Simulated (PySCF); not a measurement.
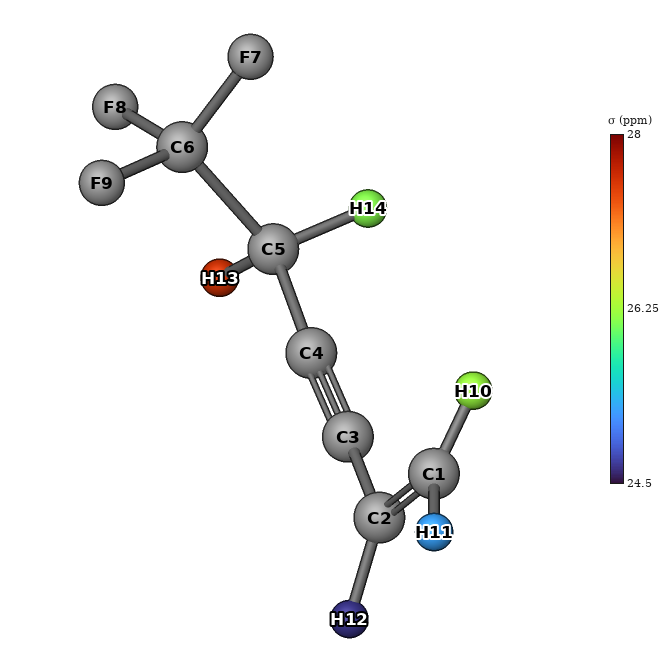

Atoms are coloured by their isotropic NMR shieldings (H only, the others grey). Geometry: a frame of a GFN2-xTB molecular-dynamics simulation, not a minimum. Properties computed with GIAO PBE0/pcSseg-1 NMR shielding, non-relativistic, gas phase (PySCF 2.14.0).

Give the isotropic NMR shieldings of the H atoms atom by atom.

```json
{"atom": "H10", "σ (ppm)": "26.21"}
{"atom": "H11", "σ (ppm)": "25.25"}
{"atom": "H12", "σ (ppm)": "24.68"}
{"atom": "H13", "σ (ppm)": "27.53"}
{"atom": "H14", "σ (ppm)": "26.13"}
```

The PBE0/pcSseg-1 NMR shielding run behind this (14 atoms in its input) took 20 s (wall time) on one thread of Arm Neoverse V2, with a peak memory of 0.82 GiB. The host was shared with other jobs.
